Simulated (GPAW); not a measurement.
## H2 in line between two Bi chains: current against bias, fitted and tested on a withheld row

System: H2 in line between two Bi chains, 8 Bi and 2 H in the cell. Cell as run: a = 9.000, b = 9.000, c = 24.538 Å, angles 90.0, 90.0, 90.0°, 10 atoms. From the study “The basis that the transmission of H2 in line between two Bi chains needs”.

Method: GPAW LCAO, PAW setups; Landauer transmission from Green's functions with principal layers (ASE), zero bias; GPAW LCAO, PAW setups; Landauer transmission from Green's functions with principal layers (ASE), zero bias (GPAW 26.7.0). Settings shared by all rows: DZP basis, PBE, grid spacing 0.2 Å, smearing width 0.1 eV, energies (-2, 2, 0.05) eV, broadening 0.0001 eV, 1×1×3 SCF mesh, 19 k-points along the leads, period 5.8 Å, temperature 500 K. The geometry was built from estimated bond lengths and not relaxed, so the numbers describe this model structure. Spin-orbit coupling is left out, which matters for the heavy atoms here. The currents use the zero-bias T(E) throughout, which holds only while the bias is small against the distance to the nearest feature.

Current through one cell, from the zero-bias transmission. not self-consistent under bias; the bias window is split evenly.

Computed values, one withheld:

```tsv
bias (V)	current (μA)
0.1	12.4
0.2	24.7
0.5	61.2
1	?
1.5	171.8
2	221.5
```

What current should the row at bias = 1 V hold? Fit a suitable law to the other rows.

**Law.** With a transmission fixed at zero bias and a window split evenly, the current is odd in the bias: the first term is the conductance and the next ones follow the change of the transmission across the window. In symbols, I = c1 V + c3 V³ + c5 V⁵, with current in μA.

**Fit.** Least squares on 5 rows gives c1 = 123.677, c3 = -5.1342 and c5 = 0.47563.

```tsv
bias (V)	computed	fit	computed − fit
0.1	12.4	12.36	0.04
0.2	24.7	24.69	0.01
0.5	61.2	61.21	-0.01
1.5	171.8	171.80	0.00
2	221.5	221.50	0.00
```

In this fit the linear term is a conductance of 1.6 G₀ (G₀ = 77.48 μS).

**Prediction.** At bias = 1 V the law predicts 119.02 μA. The computed value is 118.7 μA, 0.32 below the prediction (0.3 % of it). The row lies between fitted rows, so this is an interpolation. The miss is 18 times the rms residual of the fit, 0.02.

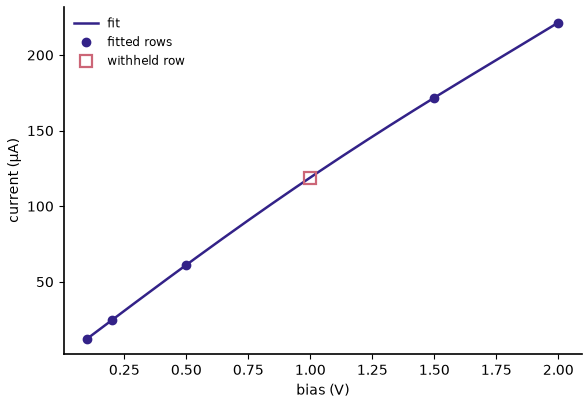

The rows, the fitted law and the withheld row.

Cost of the run (GPAW, transmission, PBE, LCAO, Bi4H, 10 atoms, k-mesh 1×1×3, basis dzp, transverse mesh 1×1): 50 s of wall time on 1 thread of Arm Neoverse N1, shared host.

[Logs are printed without paths, hosts, clocks, repeated set-up lines and the standing remarks that a program may print on its own settings, such as how far it seeks lower states.]

[Hosts, paths, dates, database ids (printed as entryN), source tags and the programs' standing remarks are cut or masked in the printed files.]
